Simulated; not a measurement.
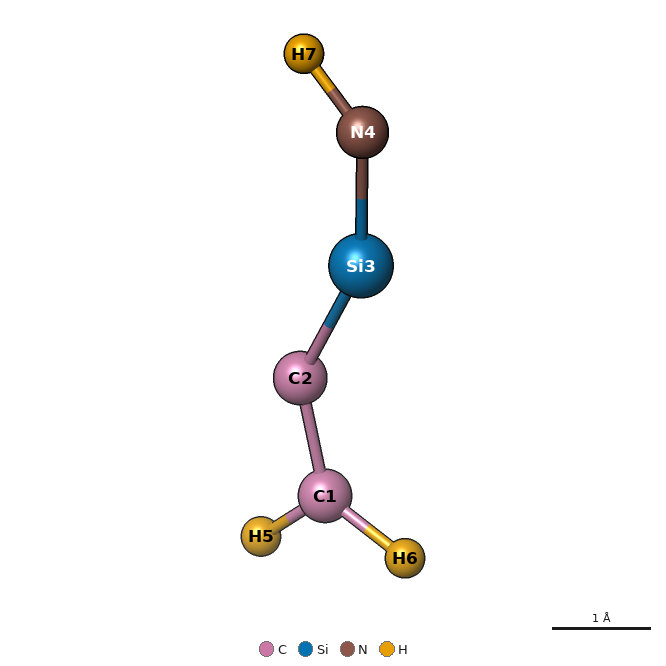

Numbered structure. Computed geometry: PBE0-D4/def2-TZVP optimisation. No frequency run is at hand to confirm it as a minimum.

**What is the geometry at N4?**

N4 has 2 neighbours (Si3 at 1.57, H7 at 1.01 Å); the arrangement is bent.

**How are the neighbours of atom 2 arranged?**

C2 has 2 neighbours (C1 at 1.32, Si3 at 1.74 Å); the arrangement is bent.

**How are the neighbours of atom 3 arranged?**

Si3 has 2 neighbours (C2 at 1.74, N4 at 1.57 Å); the arrangement is bent.

**How are the neighbours of atom 1 arranged?**

C1 has 3 neighbours (C2 at 1.32, H5 at 1.09, H6 at 1.09 Å); the arrangement is trigonal planar.

**What is the dihedral angle C1–C2–Si3–N4?**

180° in size, that is anti.

The PBE0-D4/def2-TZVP run behind this (7 atoms in its input) took 29 s on 2 threads of Arm Neoverse V2. The host was shared, and the program was a development build.
